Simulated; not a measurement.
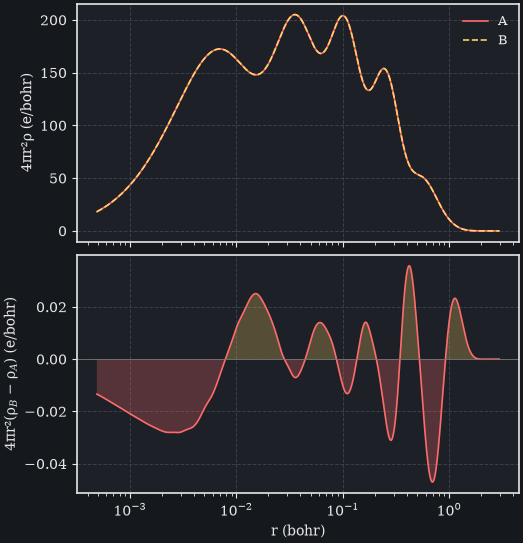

Lr²¹⁺ (Z = 103, 82 electrons) in [Xe] 4f14 5d10 5f2 6s2 (open shells shared over both j by 2j + 1) was computed by two methods: AM05; LDA (Perdew-Wang). Both runs are Dirac and spherical. Computed with the in-house radial solver.

The plot shows both radial densities and the radial density of run B less that of run A; on the logarithmic r axis, areas aren't charges.

A is AM05 and B is LDA (Perdew-Wang).

Question: Where does the charge move between the methods?

Answer: B holds 0.015 electrons more than A where the difference is positive (most at r = 0.42 bohr) and as many fewer where it is negative (most at r = 0.70 bohr), out of 82 electrons.

Time and hardware: of two timed runs behind this, the shorter needed 0.13 s of wall time and the longer 0.14 s, on one thread (processor not recorded).
